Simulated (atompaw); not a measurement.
# How the radius of the local potential shapes a PAW (atompaw) potential for Ag

Aim: generate and test one potential in full, then change the radius of the local potential and see what happens to hardness, ghosts and scattering.

The numbers are computed with atompaw 4.2.0.5 (PBE, scalar-relativistic, spin-unpolarised reference atom).

### 1 Starting point

Typed settings, in words:

```json
{
  "element": "silver (Ag, Z = 47)",
  "type": "PAW",
  "frozen core": "[Ar] 3d10",
  "valence charge": "19",
  "reference configuration": "4s2 4p6 4d10 5s0 5p0 (charge +1)",
  "partial waves": "4s (bound): rc 1.55 bohr; 5s (bound, empty): rc 1.55 bohr; 4p (bound): rc 1.55 bohr; 5p (bound, empty): rc 1.55 bohr; 4d (bound): rc 1.55 bohr; 4d channel at 1.1 Ry: rc 1.45 bohr",
  "local potential": "bessel scheme, radius 1.40 bohr",
  "core correction": "smooth core density matched at 1.10 bohr",
  "augmentation charge": "besselshape compensation charge, radius 1.10 bohr; PAW radius 1.55 bohr; waves and projectors: custom polynom vanderbiltortho"
}
```

An earlier all-electron run gives the scale for the radii.

All-electron outer shells of the reference configuration (PBE, scalar-relativistic, ld1.x):

```csv
shell,level (eV),outermost node (bohr),outermost maximum (bohr)
3p,-565.61,0.15,0.32
3d,-366.59,–,0.27
4s,-103.28,0.44,0.82
4p,-66.82,0.44,0.88
4d,-15.64,0.43,1.04
5s,-11.29,1.11,2.37
5p,-6.30,1.24,3.08
```

### 2 The first potential

Contents of Ag.input:

```
Ag 47
GGA-PBE scalarrelativistic loggrid 1500 logderivrange -10 5 376
5 5 4 0 0 0
5 0 0
5 1 0
0 0 0
c
c
c
v
v
c
c
v
v
c
v
2
1.55 1.10 1.40 1.10
n
n
y
1.1
n
custom polynom vanderbiltortho besselshape
bessel
1.55
1.55
1.55
1.55
1.55
1.45
PWSCFOUT
UPFDX 0.0125d0 UPFXMIN -7.d0 UPFZMESH 47.d0
END
```

On the command line:

```sh
$ atompaw < Ag.input > Ag.log
```

What the program wrote to the file Ag (summary file):

```text
 Completed calculations for Ag (AE)

 Exchange-correlation type: GGA, Perdew-Burke-Ernzerhof

 Radial integration grid is logarithmic 
 r0 =   1.8425370E-04 h =   8.6599239E-03   n =      1500 rmax =   8.0000000E+01

 Scalar relativistic calculation

 AEatom converged in  24 iterations
   nz     =  47.00
   delta  =       2.352597441820E-17

 All Electron Orbital energies:         
  n  l      occupancy      energy
  1  0      2.0000000E+00 -1.8623559E+03
  2  0      2.0000000E+00 -2.7470944E+02
  3  0      2.0000000E+00 -5.0849185E+01
  4  0      2.0000000E+00 -7.5906873E+00
  5  0      0.0000000E+00 -8.2949284E-01
  2  1      6.0000000E+00 -2.4646330E+02
  3  1      6.0000000E+00 -4.1571851E+01
  4  1      6.0000000E+00 -4.9114733E+00
  5  1      0.0000000E+00 -4.6266837E-01
  3  2      1.0000000E+01 -2.6943752E+01
  4  2      1.0000000E+01 -1.1494251E+00

 Total energy
   Total                    :   -10631.49959780945028

 ---
 Completed calculations for Ag (SC)

 Exchange-correlation type: GGA, Perdew-Burke-Ernzerhof

 Radial integration grid is logarithmic 
 r0 =   1.8425370E-04 h =   8.6599239E-03   n =      1500 rmax =   8.0000000E+01

 Scalar relativistic calculation

 SCatom converged in   1 iterations
   nz     =  47.00
   delta  =       4.291328384260E-18

 Valence Electron Orbital energies:         
  n  l      occupancy      energy
   4  0      2.0000000E+00 -7.5906873E+00
   5  0      0.0000000E+00 -8.2949284E-01
   4  1      6.0000000E+00 -4.9114733E+00
   5  1      0.0000000E+00 -4.6266837E-01
   4  2      1.0000000E+01 -1.1494251E+00

 Total energy
   Total                    :   -10631.49959781175130
   Valence                  :     -556.62504733801688

 PAW parameters: 
       lmax =            2
         rc =    1.5552636970068303     
        irc =         1045
   rc_shape =    1.0998778327025622     
    rc_vloc =    1.4017382181869147     
    rc_core =    1.0998778327025622     
   Vloc: truncated form - Vps(r)=A.sin(qr)/r for r<rc
   Projector type: polynomial pseudization + Vanderbilt ortho.
   Bessel compensation charge shape zeroed at   1.0999E+00

 Number of basis functions     6
 No.   n  nodes  l      Energy         Cp coeff         Occ
  1    4    3    0   -0.7590687E+01 -0.7909979E+00  0.2000000E+01
  2    5    4    0   -0.8294928E+00  0.1777898E+02  0.0000000E+00
  3    4    2    1   -0.4911473E+01  0.5176282E+01  0.6000000E+01
  4    5    3    1   -0.4626684E+00  0.1879435E+03  0.0000000E+00
  5    4    1    2   -0.1149425E+01 -0.1282498E+02  0.1000000E+02
  6  999    2    2    0.1100000E+01 -0.3146570E-01  0.0000000E+00

 Eigenvalues of overlap operator (in the basis of projectors):
    1        1.12772193E-02
    2        5.05022785E-01
    3        1.51126499E+00
    4        3.65403312E+01
    5        4.37550536E+01
    6        3.91719894E+02

 Orbital leakage outside PAW augmentation regions
   orb  is_core?  %out_of_sphere
   1 0    T           0.00
   2 0    T           0.00
   3 0    T           0.00
   4 0    F           3.62
   5 0    F          93.22
   2 1    T           0.00
   3 1    T           0.00
   4 1    F           7.74
   5 1    F          97.19
   3 2    T           0.00
   4 2    F          31.94

 Summary of PAW energies
   Total valence energy     :   -556.62512273926882
   Smooth energy            :    329.10018466587042
   One center               :   -885.72530740513923
   Smooth kinetic           :     83.50374845513801
   Vloc energy              :     78.03511880112740
   Smooth exch-corr         :    -24.53209599303485
   One-center xc            :   -273.29916869050089
```

It took 2.5 s on 1 thread, shared host.

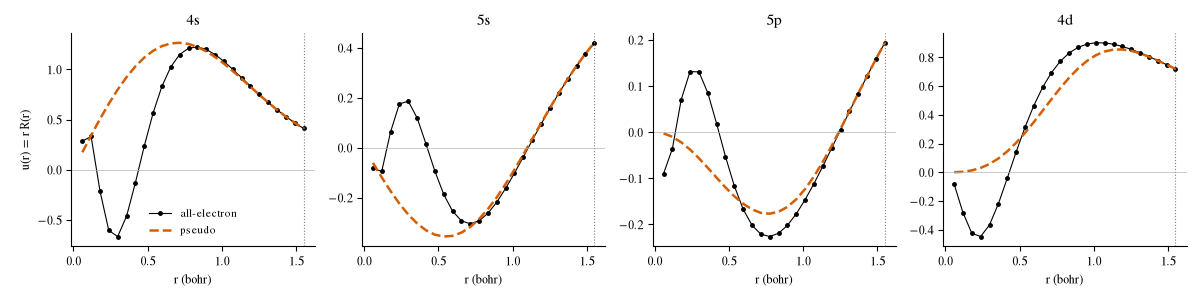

All-electron and pseudo partial waves (4s, 5s, 5p, 4d), with the matching radii dotted. The curves join 26 sampled radii, too few to resolve the innermost nodes.

### 3 Scattering by logarithmic derivatives

Taken from the files of the generation run. The phase is arctan(r·u′/u) with u = r·R, unwrapped, with energies in Ry. A pole is an energy at which the radial function vanishes at the test radius. The pseudo phase is shifted by a multiple of π to meet the all-electron one at the reference energy. Levels narrower than the energy grid can be missing from the poles. The last column is the largest difference on the grid between −1 and +1 Ry.

```tsv
channel	radius (bohr)	reference (Ry)	poles AE	poles PS	window around the reference with phases within 0.05 rad (Ry)	largest difference near zero (rad)
s	1.55	-0.83	-6.77	-6.77	the whole range	0.001
p	1.55	-0.46	-3.65	-3.65	the whole range	0.000
d	1.55	-1.15	1.30	1.30	the whole range	0.000
```

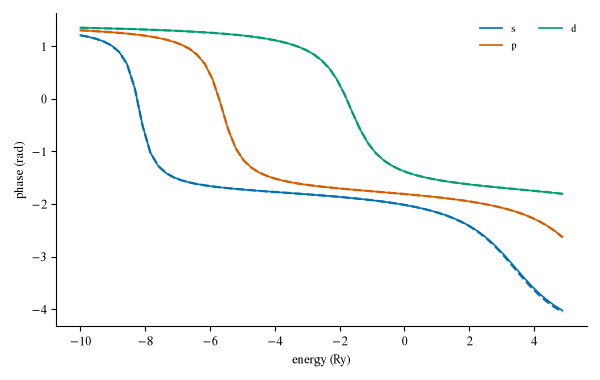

Phases by channel: all-electron solid, pseudo dashed.

### 4 Plane-wave convergence, by spherical Bessel functions

A separate test, outside the generator: the pseudo-atom's Hamiltonian at the reference potential is diagonalised in spherical Bessel functions j_l(qr) that vanish at 20 bohr, with q² up to the cutoff.

All-electron valence levels (Ry): 4s -7.5907, 5s -0.8295, 4p -4.9115, 5p -0.4627, 4d -1.1494. The lowest levels of each channel (Ry) by cutoff; the last column sums, over occupied levels, occupation times the distance from the level at 400 Ry. A positive value at high cutoff is not a bound level.

```tsv
cutoff (Ry)	s #1	s #2	p #1	p #2	d #1	f #1	Σ f·Δε (mRy)
8	-6.9492	-0.7394	-2.9854	-0.3458	-0.3417	-0.0466	20917.2
18	-7.5781	-0.8274	-4.7212	-0.4492	-0.9190	-0.0466	3471.3
35	-7.5897	-0.8293	-4.9090	-0.4625	-1.1444	-0.0466	67.3
50	-7.5906	-0.8295	-4.9107	-0.4626	-1.1478	-0.0466	21.1
60	-7.5906	-0.8295	-4.9113	-0.4627	-1.1488	-0.0466	7.9
80	-7.5907	-0.8295	-4.9114	-0.4627	-1.1493	-0.0466	1.7
100	-7.5907	-0.8295	-4.9115	-0.4627	-1.1494	-0.0466	0.7
120	-7.5907	-0.8295	-4.9115	-0.4627	-1.1494	-0.0466	0.2
400	-7.5907	-0.8295	-4.9115	-0.4627	-1.1494	-0.0466	0.0
```

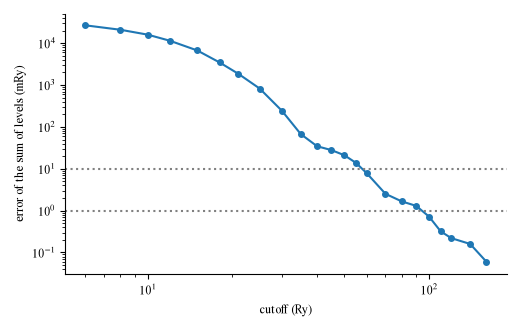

Occupation-weighted error of the valence levels against the cutoff; the dotted lines mark 10 and 1 mRy.

The sum stays within 10 mRy from 60 Ry and within 1 mRy from 100 Ry. The sum leaves out empty levels, which can need more. Ghost test: no level below the all-electron spectrum of its channel (s, p, d, f tested).

### 5 Changed: radius of the local potential (bohr) = 0.68

Ag.input: that of step 2 with these lines changed.

```diff
@@ -18,3 +18,3 @@
 2
-1.55 1.10 1.40 1.10
+1.55 1.10 0.68 1.10
 n
```

On the command line:

```sh
$ atompaw < Ag.input > Ag.log
```

What the program wrote to the file Ag (summary file):

```text
 Completed calculations for Ag (AE)

 Exchange-correlation type: GGA, Perdew-Burke-Ernzerhof

 Radial integration grid is logarithmic 
 r0 =   1.8425370E-04 h =   8.6599239E-03   n =      1500 rmax =   8.0000000E+01

 Scalar relativistic calculation

 AEatom converged in  24 iterations
   nz     =  47.00
   delta  =       2.352597441820E-17

[... all-electron levels as in step 2 ...]

 Total energy
   Total                    :   -10631.49959780945028

 ---
 Completed calculations for Ag (SC)

 Exchange-correlation type: GGA, Perdew-Burke-Ernzerhof

 Radial integration grid is logarithmic 
 r0 =   1.8425370E-04 h =   8.6599239E-03   n =      1500 rmax =   8.0000000E+01

 Scalar relativistic calculation

 SCatom converged in   1 iterations
   nz     =  47.00
   delta  =       4.291328384260E-18

 Valence Electron Orbital energies:         
  n  l      occupancy      energy
   4  0      2.0000000E+00 -7.5906873E+00
   5  0      0.0000000E+00 -8.2949284E-01
   4  1      6.0000000E+00 -4.9114733E+00
   5  1      0.0000000E+00 -4.6266837E-01
   4  2      1.0000000E+01 -1.1494251E+00

 Total energy
   Total                    :   -10631.49959781175130
   Valence                  :     -556.62504733801688

 PAW parameters: 
       lmax =            2
         rc =    1.5552636970068303     
        irc =         1045
   rc_shape =    1.0998778327025622     
    rc_vloc =   0.68304201164596090     
    rc_core =    1.0998778327025622     
   Vloc: truncated form - Vps(r)=A.sin(qr)/r for r<rc
   Projector type: polynomial pseudization + Vanderbilt ortho.
   Bessel compensation charge shape zeroed at   1.0999E+00

 Number of basis functions     6
 No.   n  nodes  l      Energy         Cp coeff         Occ
  1    4    3    0   -0.7590687E+01  0.2525347E+01  0.2000000E+01
  2    5    4    0   -0.8294928E+00  0.2403682E+02  0.0000000E+00
  3    4    2    1   -0.4911473E+01  0.3258208E+01  0.6000000E+01
  4    5    3    1   -0.4626684E+00  0.6990022E+02  0.0000000E+00
  5    4    1    2   -0.1149425E+01  0.2587567E+03  0.1000000E+02
  6  999    2    2    0.1100000E+01  0.4377954E+00  0.0000000E+00

 Eigenvalues of overlap operator (in the basis of projectors):
    1        4.01170389E-02
    2        4.99377483E-01
    3        1.58898652E+00
    4        9.67210486E+01
    5        1.16671582E+03
    6        1.82868585E+08

 Orbital leakage outside PAW augmentation regions
   orb  is_core?  %out_of_sphere
   1 0    T           0.00
   2 0    T           0.00
   3 0    T           0.00
   4 0    F           3.62
   5 0    F          93.22
   2 1    T           0.00
   3 1    T           0.00
   4 1    F           7.74
   5 1    F          97.19
   3 2    T           0.00
   4 2    F          31.94

 Summary of PAW energies
   Total valence energy     :   -556.62512273926905
   Smooth energy            :    238.81073395574489
   One center               :   -795.43585669501397
   Smooth kinetic           :     83.50374845513801
   Vloc energy              :    -12.25433190899810
   Smooth exch-corr         :    -24.53209599303485
   One-center xc            :   -273.29916869050089
```

Wall time 3 s (1 thread, shared host).

Against the first potential, the loose cutoff stays at 60 Ry and a bound ghost appears (d).

### 6 Now with radius of the local potential (bohr) = 1.46

Ag.input: that of step 5 with these lines changed.

```diff
@@ -18,3 +18,3 @@
 2
-1.55 1.10 0.68 1.10
+1.55 1.10 1.46 1.10
 n
```

On the command line:

```sh
$ atompaw < Ag.input > Ag.log
```

What the program wrote to the file Ag (summary file):

```text
 Completed calculations for Ag (AE)

 Exchange-correlation type: GGA, Perdew-Burke-Ernzerhof

 Radial integration grid is logarithmic 
 r0 =   1.8425370E-04 h =   8.6599239E-03   n =      1500 rmax =   8.0000000E+01

 Scalar relativistic calculation

 AEatom converged in  24 iterations
   nz     =  47.00
   delta  =       2.352597441820E-17

[... all-electron levels as in step 2 ...]

 Total energy
   Total                    :   -10631.49959780945028

 ---
 Completed calculations for Ag (SC)

 Exchange-correlation type: GGA, Perdew-Burke-Ernzerhof

 Radial integration grid is logarithmic 
 r0 =   1.8425370E-04 h =   8.6599239E-03   n =      1500 rmax =   8.0000000E+01

 Scalar relativistic calculation

 SCatom converged in   1 iterations
   nz     =  47.00
   delta  =       4.291328384260E-18

 Valence Electron Orbital energies:         
  n  l      occupancy      energy
   4  0      2.0000000E+00 -7.5906873E+00
   5  0      0.0000000E+00 -8.2949284E-01
   4  1      6.0000000E+00 -4.9114733E+00
   5  1      0.0000000E+00 -4.6266837E-01
   4  2      1.0000000E+01 -1.1494251E+00

 Total energy
   Total                    :   -10631.49959781175130
   Valence                  :     -556.62504733801688

 PAW parameters: 
       lmax =            2
         rc =    1.5552636970068303     
        irc =         1045
   rc_shape =    1.0998778327025622     
    rc_vloc =    1.4637743049792133     
    rc_core =    1.0998778327025622     
   Vloc: truncated form - Vps(r)=A.sin(qr)/r for r<rc
   Projector type: polynomial pseudization + Vanderbilt ortho.
   Bessel compensation charge shape zeroed at   1.0999E+00

 Number of basis functions     6
 No.   n  nodes  l      Energy         Cp coeff         Occ
  1    4    3    0   -0.7590687E+01 -0.2672941E+00  0.2000000E+01
  2    5    4    0   -0.8294928E+00  0.2777884E+02  0.0000000E+00
  3    4    2    1   -0.4911473E+01  0.7290594E+01  0.6000000E+01
  4    5    3    1   -0.4626684E+00  0.2615676E+03  0.0000000E+00
  5    4    1    2   -0.1149425E+01 -0.1179758E+02  0.1000000E+02
  6  999    2    2    0.1100000E+01 -0.2944360E-01  0.0000000E+00

 Eigenvalues of overlap operator (in the basis of projectors):
    1        1.12346272E-02
    2        5.00371918E-01
    3        1.50684350E+00
    4        3.73382654E+01
    5        4.46585015E+01
    6        4.23291955E+02

 Orbital leakage outside PAW augmentation regions
   orb  is_core?  %out_of_sphere
   1 0    T           0.00
   2 0    T           0.00
   3 0    T           0.00
   4 0    F           3.62
   5 0    F          93.22
   2 1    T           0.00
   3 1    T           0.00
   4 1    F           7.74
   5 1    F          97.19
   3 2    T           0.00
   4 2    F          31.94

 Summary of PAW energies
   Total valence energy     :   -556.62512795657835
   Smooth energy            :    335.84873301416820
   One center               :   -892.47386097074661
   Smooth kinetic           :     83.50374845513801
   Vloc energy              :     84.78366714942520
   Smooth exch-corr         :    -24.53209599303485
   One-center xc            :   -273.29916869050089
```

Wall time 3.8 s (1 thread, shared host).

Against the first potential, the loose cutoff stays at 60 Ry and there is no bound ghost.

### 7 Comparison

Cutoffs, loose and tight: the cutoffs (Ry, on a coarse ladder) from which the occupation-weighted sum of valence levels, in a spherical-Bessel basis at the reference potential, stays within 10 and 1 mRy of its value at 400 Ry; empty and scattering waves don't count. The number of plane waves in a given cell goes as the cutoff to the power 3/2; it is given for the loose cutoff, relative to the first potential. The phase difference is the largest within 1 Ry of zero, over the channels with partial waves. The table holds 6 more runs of the series, not printed above.

| radius of the local potential (bohr) | outcome | cutoff, loose | cutoff, tight | plane waves, relative | bound ghosts | phase difference near zero (rad) | lowest overlap eigenvalue (Bessel basis) |
| --- | --- | --- | --- | --- | --- | --- | --- |
| 0.68 | generated | 60 Ry | 100 Ry | 1.00 | d | 0.000 | 0.362 |
| 0.78 | generated | 60 Ry | 100 Ry | 1.00 | d | 0.000 | 0.396 |
| 0.88 | generated | 70 Ry | 100 Ry | 1.26 | d | 0.000 | 0.426 |
| 1 | generated | 60 Ry | 100 Ry | 1.00 | none | 0.000 | 0.456 |
| 1.08 | generated | 60 Ry | 100 Ry | 1.00 | none | 0.000 | 0.474 |
| 1.2 | generated | 60 Ry | 100 Ry | 1.00 | none | 0.001 | 0.502 |
| 1.26 | generated | 60 Ry | 100 Ry | 1.00 | none | 0.001 | 0.509 |
| 1.4 (first) | generated | 60 Ry | 100 Ry | 1.00 | none | 0.001 | 0.518 |
| 1.46 | generated | 60 Ry | 100 Ry | 1.00 | none | 0.001 | 0.507 |

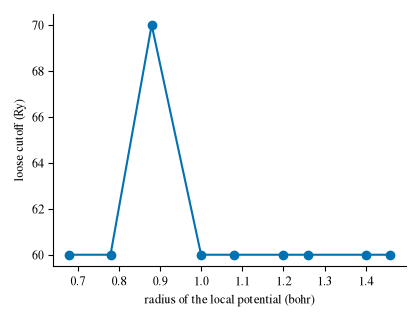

The series at a glance.

In words: Over this range the loose cutoff hardly moves (60 Ry to 70 Ry). Bound ghosts show at 0.68, 0.78, 0.88.

The first potential by itself. It counts as of middling hardness, with 60 Ry needed at the looser tolerance. The Bessel-basis test finds no level below the valence levels. Near zero energy the phases of the channels with partial waves agree within 0.001 rad.
